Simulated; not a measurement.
## Geometry relaxation, with input and output: GaH3O

GaH3O, computed with RKS B3LYP-D4/def2-SVP.

The input holds or restrains some coordinates. It belongs to a series of runs on one base structure; here: pulled along the bonds that form and break, towards end A. Figures and captions count atoms from 1; the log counts them from 0 in places.

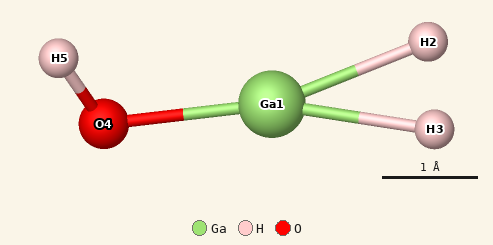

*The input geometry (ball-and-stick view, seen on its broad side; atoms are numbered from 1 in the order of the input). Sticks mark near contacts.*

**Input**
```yaml
crystal:
  periodic: [false, false, false]
  atoms:
    - { symbol: Ga, position_ang: [0.0, 0.0, 0.0] }
    - { symbol: H, position_ang: [1.2166, 0.0, 1.2856] }
    - { symbol: H, position_ang: [1.7216, 0.0, 0.4109] }
    - { symbol: O, position_ang: [-1.5501, 0.0, -0.895] }
    - { symbol: H, position_ang: [-2.0598, -0.8467, -0.6865] }
basis:
  gaussian: { orbitals: def2-SVP }
hamiltonian:
  xc: b3lyp
  dispersion: d4
relax:
  f_tol: 0.15
  max_steps: 25
  restrain:
    - { distance: [1, 2], at: 1.86, k: 30.0 }
    - { distance: [0, 1], at: 1.57, k: 30.0 }
    - { distance: [0, 2], at: 1.57, k: 30.0 }
output:
  orbitals: {}
```

Launch command:
```bash
dft run input.yaml --threads 1 --pin off --max-ram 2048MiB --backend cpu --events-out ev --progress --plain --runs-dir out
```

**Log**
```
The last accepted step is kept in [file] (removed where the run ends without a failure and the disk answers)
Engine: dft, x86_64-unknown-linux-gnu
Functional definition: B3LYP
  parameter a0 = 0.2
  parameter ax = 0.72
  parameter ac = 0.81
  exchange = (1 - a0 - ax)*slater_x + ax*b88_x + a0*exact_x
  correlation = (1 - ac)*vwn_rpa_c + ac*lyp_c
644 factors; integrals over basis functions are off by at most 2.7e-4 eV
mean field evaluation 1: about -54455.3401 eV, gradient 6.2e1 eV
mean field evaluation 2: about -54328.8872 eV, gradient 1.8e2 eV
mean field evaluation 4: about -54462.2246 eV, gradient 1.2e1 eV
mean field evaluation 8: about -54462.5828 eV, gradient 2.1e-1 eV
mean field evaluation 16: about -54462.5829 eV, gradient 8.4e-5 eV
mean field -54462.58292940 eV, -2001.4630065908 hartree, gradient 8.3e-5 eV, S^2 0.000000; 0 other end points of the search recorded, 0 dependent functions left out
the calculation of the forces begins
reference -54462.58313376 eV, -2001.4630141011 hartree; 21, 21 occupied and 40, 40 virtual orbitals, 644 factors
relax step   1: F+E_penalty+E_count = -54462.66931895 eV  Δ(F+E_penalty+E_count) = +0.000e0 eV  max|allowed force component| = 6.068e0 eV/Å  E_restraint = 12.03689227 eV  max|allowed force component, restraints' pulls added| = 1.741e1 eV/Å  Δτ_max = 0.0000 Å  (29 SCF iters, accepted)
  distance H 1 - H 2 = 1.0100 Å
  distance Ga 0 - H 1 = 1.7700 Å
  distance Ga 0 - H 2 = 1.7700 Å
these checks for a lower state are left out or cut short: starts, cluster_reference, orbital_swaps, neighbouring_geometries, increment
644 factors; integrals over basis functions are off by at most 2.7e-4 eV
mean field -54463.18196090 eV, -2001.4850205923 hartree, gradient 8.5e-5 eV, S^2 0.000000; 0 other end points of the search recorded, 0 dependent functions left out
the calculation of the forces begins
reference -54463.18216703 eV, -2001.4850281674 hartree; 21, 21 occupied and 40, 40 virtual orbitals, 644 factors
relax step   2: F+E_penalty+E_count = -54463.26810997 eV  Δ(F+E_penalty+E_count) = -5.988e-1 eV  max|allowed force component| = 3.785e0 eV/Å  E_restraint = 4.32430595 eV  max|allowed force component, restraints' pulls added| = 1.663e1 eV/Å  Δτ_max = 0.1950 Å  (44 SCF iters, accepted)
  distance H 1 - H 2 = 1.3913 Å
  distance Ga 0 - H 1 = 1.7611 Å
  distance Ga 0 - H 2 = 1.7491 Å
these checks for a lower state are left out or cut short: starts, cluster_reference, orbital_swaps, neighbouring_geometries, increment
644 factors; integrals over basis functions are off by at most 4.8e-4 eV
mean field evaluation 32: about -54464.7959 eV, gradient 3.7e-3 eV
mean field -54464.79586035 eV, -2001.5443303033 hartree, gradient 2.5e-5 eV, S^2 0.000000; 0 other end points of the search recorded, 0 dependent functions left out
the calculation of the forces begins
reference -54464.79606485 eV, -2001.5443378184 hartree; 21, 21 occupied and 40, 40 virtual orbitals, 644 factors
relax step   3: F+E_penalty+E_count = -54464.88160664 eV  Δ(F+E_penalty+E_count) = -1.613e0 eV  max|allowed force component| = 2.750e0 eV/Å  E_restraint = 0.40419174 eV  max|allowed force component, restraints' pulls added| = 5.804e0 eV/Å  Δτ_max = 0.1961 Å  (28 SCF iters, accepted)
  distance H 1 - H 2 = 1.7402 Å
  distance Ga 0 - H 1 = 1.6549 Å
  distance Ga 0 - H 2 = 1.6434 Å
these checks for a lower state are left out or cut short: starts, cluster_reference, orbital_swaps, neighbouring_geometries, increment
645 factors; integrals over basis functions are off by at most 9.8e-4 eV
mean field -54464.48769677 eV, -2001.5330055007 hartree, gradient 8.6e-5 eV, S^2 0.000000; 0 other end points of the search recorded, 0 dependent functions left out
the calculation of the forces begins
reference -54464.48790563 eV, -2001.5330131762 hartree; 21, 21 occupied and 40, 40 virtual orbitals, 645 factors
relax step   4: F+E_penalty+E_count = -54464.57634077 eV  Δ(F+E_penalty+E_count) = +3.053e-1 eV  max|allowed force component| = 6.549e0 eV/Å  E_restraint = 1.47375894 eV  max|allowed force component, restraints' pulls added| = 1.597e1 eV/Å  Δτ_max = 0.1908 Å  (29 SCF iters, rejected (line search))
  distance H 1 - H 2 = 1.7480 Å
  distance Ga 0 - H 1 = 1.3363 Å
  distance Ga 0 - H 2 = 1.3937 Å
these checks for a lower state are left out or cut short: starts, cluster_reference, orbital_swaps, neighbouring_geometries, increment
644 factors; integrals over basis functions are off by at most 6.7e-4 eV
mean field -54465.39229222 eV, -2001.5662487701 hartree, gradient 7.9e-5 eV, S^2 0.000000; 0 other end points of the search recorded, 0 dependent functions left out
the calculation of the forces begins
reference -54465.39249798 eV, -2001.5662563316 hartree; 21, 21 occupied and 40, 40 virtual orbitals, 644 factors
relax step   5: F+E_penalty+E_count = -54465.47893689 eV  Δ(F+E_penalty+E_count) = -5.973e-1 eV  max|allowed force component| = 2.355e0 eV/Å  E_restraint = 0.00616884 eV  max|allowed force component, restraints' pulls added| = 2.289e0 eV/Å  Δτ_max = 0.0927 Å  (25 SCF iters, accepted)
  distance H 1 - H 2 = 1.8608 Å
  distance Ga 0 - H 1 = 1.5843 Å
  distance Ga 0 - H 2 = 1.5844 Å
these checks for a lower state are left out or cut short: starts, cluster_reference, orbital_swaps, neighbouring_geometries, increment
644 factors; integrals over basis functions are off by at most 8.0e-4 eV
mean field -54465.87406905 eV, -2001.5839537423 hartree, gradient 1.6e-5 eV, S^2 0.000000; 0 other end points of the search recorded, 0 dependent functions left out
the calculation of the forces begins
reference -54465.87427474 eV, -2001.5839613010 hartree; 21, 21 occupied and 40, 40 virtual orbitals, 644 factors
relax step   6: F+E_penalty+E_count = -54465.96218985 eV  Δ(F+E_penalty+E_count) = -4.833e-1 eV  max|allowed force component| = 2.040e0 eV/Å  E_restraint = 0.13572308 eV  max|allowed force component, restraints' pulls added| = 1.168e0 eV/Å  Δτ_max = 0.0972 Å  (27 SCF iters, accepted)
  distance H 1 - H 2 = 1.9550 Å
  distance Ga 0 - H 1 = 1.5684 Å
  distance Ga 0 - H 2 = 1.5666 Å
these checks for a lower state are left out or cut short: starts, cluster_reference, orbital_swaps, neighbouring_geometries, increment
644 factors; integrals over basis functions are off by at most 8.0e-4 eV
mean field -54466.00428202 eV, -2001.5887389805 hartree, gradient 6.7e-5 eV, S^2 0.000000; 0 other end points of the search recorded, 0 dependent functions left out
the calculation of the forces begins
reference -54466.00448845 eV, -2001.5887465668 hartree; 21, 21 occupied and 40, 40 virtual orbitals, 644 factors
relax step   7: F+E_penalty+E_count = -54466.09313186 eV  Δ(F+E_penalty+E_count) = -1.309e-1 eV  max|allowed force component| = 2.022e0 eV/Å  E_restraint = 0.13302986 eV  max|allowed force component, restraints' pulls added| = 6.850e-1 eV/Å  Δτ_max = 0.1500 Å  (26 SCF iters, accepted)
  distance H 1 - H 2 = 1.9522 Å
  distance Ga 0 - H 1 = 1.5563 Å
  distance Ga 0 - H 2 = 1.5568 Å
these checks for a lower state are left out or cut short: starts, cluster_reference, orbital_swaps, neighbouring_geometries, increment
644 factors; integrals over basis functions are off by at most 7.9e-4 eV
mean field evaluation 64: about -54466.0502 eV, gradient 5.9e-6 eV
mean field -54466.05021173 eV, -2001.5904268663 hartree, gradient 6.5e-5 eV, S^2 0.000000; 0 other end points of the search recorded, 0 dependent functions left out
the calculation of the forces begins
reference -54466.05041860 eV, -2001.5904344686 hartree; 21, 21 occupied and 40, 40 virtual orbitals, 644 factors
relax step   8: F+E_penalty+E_count = -54466.13948569 eV  Δ(F+E_penalty+E_count) = -4.635e-2 eV  max|allowed force component| = 2.010e0 eV/Å  E_restraint = 0.12431227 eV  max|allowed force component, restraints' pulls added| = 2.940e-1 eV/Å  Δτ_max = 0.2000 Å  (28 SCF iters, accepted)
  distance H 1 - H 2 = 1.9446 Å
  distance Ga 0 - H 1 = 1.5460 Å
  distance Ga 0 - H 2 = 1.5465 Å
these checks for a lower state are left out or cut short: starts, cluster_reference, orbital_swaps, neighbouring_geometries, increment
644 factors; integrals over basis functions are off by at most 7.9e-4 eV
mean field -54466.05836213 eV, -2001.5907263878 hartree, gradient 6.2e-5 eV, S^2 0.000000; 0 other end points of the search recorded, 0 dependent functions left out
the calculation of the forces begins
reference -54466.05856890 eV, -2001.5907339866 hartree; 21, 21 occupied and 40, 40 virtual orbitals, 644 factors
relax step   9: F+E_penalty+E_count = -54466.14779984 eV  Δ(F+E_penalty+E_count) = -8.314e-3 eV  max|allowed force component| = 2.029e0 eV/Å  E_restraint = 0.12538350 eV  max|allowed force component, restraints' pulls added| = 2.794e-2 eV/Å  Δτ_max = 0.0427 Å  (23 SCF iters, accepted)
  distance H 1 - H 2 = 1.9441 Å
  distance Ga 0 - H 1 = 1.5460 Å
  distance Ga 0 - H 2 = 1.5434 Å
```

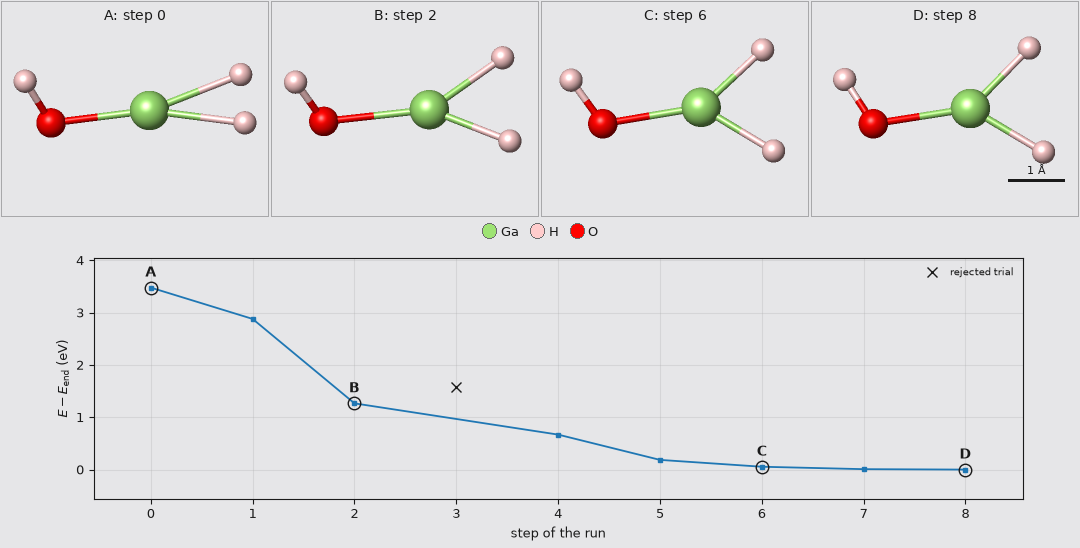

*Frames of the restrained relaxation (ball-and-stick view, seen on its broad side) above the curves, on which the letters mark them (the first geometry is step 0 here and step 1 in the log).*

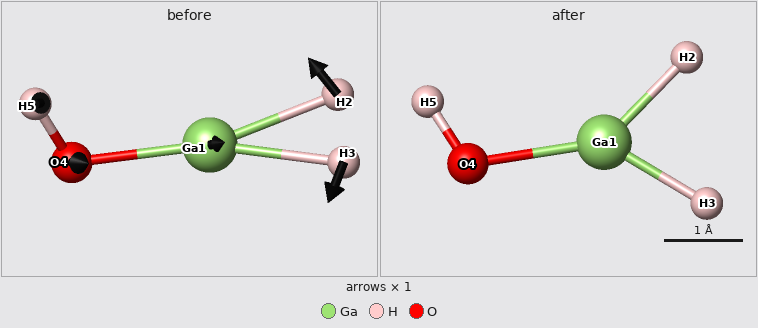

*Before (left) and after (right) the restrained relaxation, at one scale (ball-and-stick view, seen on its broad side). The black arrows give the displacements, at true length.*

The atom that moves furthest after the best rigid fit is H2 (0.61 Å). By element the largest moves are H 0.61 Å, O 0.40 Å, Ga 0.23 Å. Distances before and after: Ga1–H3 1.770 → 1.543 Å, Ga1–H2 1.770 → 1.546 Å, O4–H5 1.010 → 0.967 Å, Ga1–O4 1.790 → 1.771 Å. Among the angles that change: H2–Ga1–H3 33.2° → 78.0°, H3–Ga1–O4 163.4° → 139.2°, H2–Ga1–O4 163.4° → 142.8°. After 8 geometry steps the energy has fallen by 3.478 eV. Largest force component: 6.1 eV/Å at the start, 2 eV/Å at the end. The line search rejected the trial step at point 3 (counted from 0) and went back. (Atoms are counted from 1 in the order of the input.)

```
644 factors; integrals over basis functions are off by at most 7.9e-4 eV
mean field -54466.05836213 eV, -2001.5907263878 hartree, gradient 6.2e-5 eV, S^2 0.000000; 1 other end points of the search recorded, 0 dependent functions left out
the calculation of the forces begins
reference -54466.05856890 eV, -2001.5907339866 hartree; 21, 21 occupied and 40, 40 virtual orbitals, 644 factors
Total energy: -54466.14800662 eV, -2001.5940207620 hartree
Atom 0 at     0.202526    -0.105951     0.063048 Å, force     1.029831     0.151796     0.584501 eV/Å
Atom 1 at     0.687840    -0.131028     1.530729 Å, force    -1.559614    -0.422763     1.434789 eV/Å
Atom 2 at     1.707063     0.201947    -0.090991 Å, force     0.551895     0.275080    -2.029233 eV/Å
Atom 3 at    -1.236483    -0.307089    -0.950088 Å, force    -0.012182    -0.003064     0.027936 eV/Å
Atom 4 at    -2.032646    -0.504578    -0.437697 Å, force    -0.009930    -0.001048    -0.017993 eV/Å
Dipole moment:    -0.319297    -0.072665     0.131058 e Å
```

**Trajectory as extended XYZ (Å, eV, eV/Å), 9 frames, from step=1 to step=9**
```
5
Properties=species:S:1:pos:R:3:forces:R:3 step=1 energy=-54462.66932
Ga    0.0000    0.0000    0.0000   -4.7607   0.3751  -3.2867
H     1.2166    0.0000    1.2856    5.8961  -0.0151  -1.8890
H     1.7216    0.0000    0.4109    0.8608  -0.0789   6.0677
O    -1.5501    0.0000   -0.8950   -2.4492  -1.5861  -0.3347
H    -2.0598   -0.8467   -0.6865    0.4529   1.3049  -0.5573
5
Properties=species:S:1:pos:R:3:forces:R:3 step=2 energy=-54463.26811
Ga    0.0536    0.0094    0.0190    2.8689  -0.2364   1.5894
H     1.0958   -0.0004    1.4386   -3.4747  -0.0925   1.5286
H     1.7896   -0.0027    0.2326   -0.6173   0.2059  -3.7847
O    -1.5500   -0.0138   -0.8822    0.7648  -0.7170   0.6004
H    -2.0606   -0.8393   -0.6930    0.4583   0.8400   0.0663
5
Properties=species:S:1:pos:R:3:forces:R:3 step=3 energy=-54464.88161
Ga    0.1575    0.0023    0.0821    0.5319  -0.3165   0.5279
H     0.9316   -0.0014    1.5447   -2.5044  -0.0415   1.0536
H     1.8002    0.0013    0.0368   -0.3410   0.1504  -2.7502
O    -1.5098   -0.0227   -0.8590    1.8072  -0.3905   1.0057
H    -2.0513   -0.8262   -0.6896    0.5062   0.5981   0.1630
5
Properties=species:S:1:pos:R:3:forces:R:3 step=4 energy=-54464.57634 accepted=F
Ga    0.2903   -0.0083    0.2187   -6.5478  -0.3736  -4.9318
H     0.7933    0.0019    1.4567   -0.0366   0.0283   6.5486
H     1.6549   -0.0086   -0.0642    3.7497   0.1346  -3.2100
O    -1.4086   -0.0097   -0.8112    1.4977  -1.3602   1.4853
H    -2.0016   -0.8220   -0.6850    1.3371   1.5709   0.1080
5
Properties=species:S:1:pos:R:3:forces:R:3 step=5 energy=-54465.47894
Ga    0.1963   -0.0137    0.1179   -0.4221  -0.2417  -0.1386
H     0.8457   -0.0028    1.5629   -1.9165  -0.0659   1.3463
H     1.7715    0.0074   -0.0511    0.1061   0.1313  -2.3550
O    -1.4551   -0.0277   -0.8364    1.6801  -0.4405   0.9720
H    -2.0300   -0.8100   -0.6783    0.5524   0.6170   0.1753
5
Properties=species:S:1:pos:R:3:forces:R:3 step=6 energy=-54465.96219
Ga    0.1875   -0.0318    0.1146    0.3284  -0.0637   0.1553
H     0.7599   -0.0314    1.5748   -1.6508  -0.1603   1.2575
H     1.7353    0.0329   -0.1184    0.2143   0.1746  -2.0401
O    -1.3695   -0.0518   -0.8508    0.9702  -0.2899   0.4939
H    -1.9849   -0.7645   -0.6052    0.1379   0.3393   0.1333
5
Properties=species:S:1:pos:R:3:forces:R:3 step=7 energy=-54466.09313
Ga    0.1981   -0.0837    0.0977    0.7102   0.1327   0.3678
H     0.7324   -0.0724    1.5593   -1.5975  -0.3476   1.3519
H     1.7274    0.1217   -0.1091    0.3355   0.2024  -2.0222
O    -1.2875   -0.1624   -0.9060    0.2051  -0.3408   0.2928
H    -2.0421   -0.6500   -0.5269    0.3467   0.3534   0.0097
5
Properties=species:S:1:pos:R:3:forces:R:3 step=8 energy=-54466.13949
Ga    0.1999   -0.1065    0.0520    0.9901   0.1522   0.4225
H     0.6702   -0.1366    1.5244   -1.5791  -0.4271   1.4150
H     1.7085    0.2051   -0.0839    0.5346   0.2723  -2.0104
O    -1.2437   -0.3133   -0.9722    0.1804   0.0280   0.2940
H    -2.0066   -0.4953   -0.4052   -0.1259  -0.0255  -0.1210
5
Properties=species:S:1:pos:R:3:forces:R:3 step=9 energy=-54466.14780
Ga    0.2025   -0.1060    0.0630    1.0298   0.1518   0.5845
H     0.6878   -0.1310    1.5307   -1.5596  -0.4228   1.4348
H     1.7071    0.2019   -0.0910    0.5519   0.2751  -2.0292
O    -1.2365   -0.3071   -0.9501   -0.0122  -0.0031   0.0279
H    -2.0326   -0.5046   -0.4377   -0.0099  -0.0010  -0.0180
```

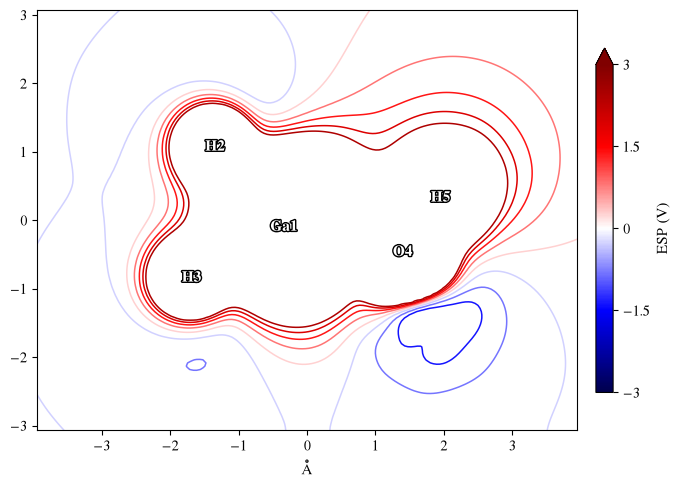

*Electrostatic potential on the molecular plane.*

Atoms in the plane: Ga, H and O.

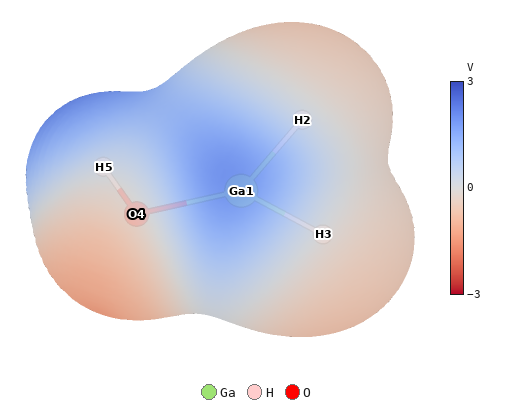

*The electrostatic potential painted on the density surface at 0.001 e/bohr³, seen face on; red is negative and blue positive.*

A positive charge is drawn to the negative regions and a negative charge to the positive ones.

**Key numbers**

- outcome: converged under the restraints of the input
- total energy: −54466.1480 eV
- mean-field energy: −54466.0586 eV
- largest force (length of the vector) at the end, held atoms and coordinates included: 2.161 eV/Å
- hardware: 1 thread of Intel Xeon (Granite Rapids), 64 GiB of memory available, shared host
- wall time: 8.1 s
- peak memory: 0.13 GiB
